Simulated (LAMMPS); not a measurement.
# Quenching a melt: 62SiO₂–21B₂O₃–8Na₂O–8MgO (mol %) glass

80 atoms are held at 3000 K as a melt and then, over the shaded 54 ps, cooled to 300 K at 50 K/ps at fixed volume, with Guillot and Sator's pair potential (2007) with the boron terms of Wang and co-workers (2018) in LAMMPS; after 10 ps more at zero pressure the cell has 2.52 g/cm³. Dots are single snapshots, and so few atoms make the temperature jump about.

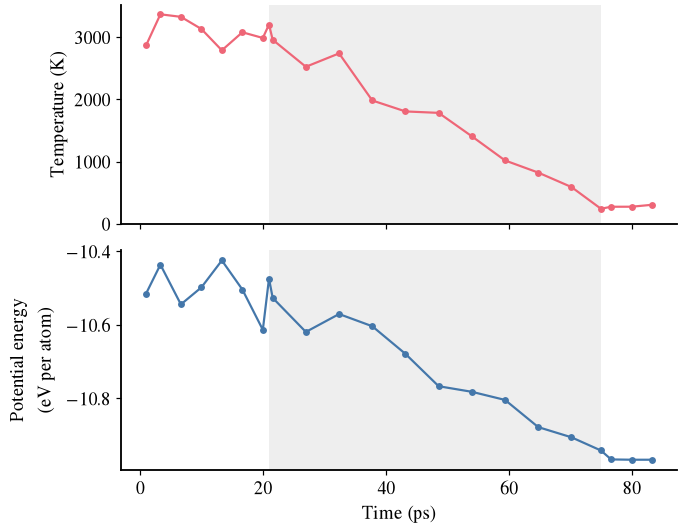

From the melt to the end the potential energy falls by 0.46 eV per atom. Atoms that swing about fixed places lose 3/2 k_B of it for each kelvin, 0.36 eV from the mean 3086 K of the melt to 290 K; the other 0.10 eV goes with the change of structure, and with the wider swings of a melt. 50 K/ps is 5 × 10¹³ K/s, far faster than bulk samples can be quenched.

Values given without a source come from calculations.

Measured cost: 30 s on 1 thread of Arm Neoverse V2, shared host (LAMMPS, preparing the cell, Na4Mg2Si15B10O49, 80 atoms).
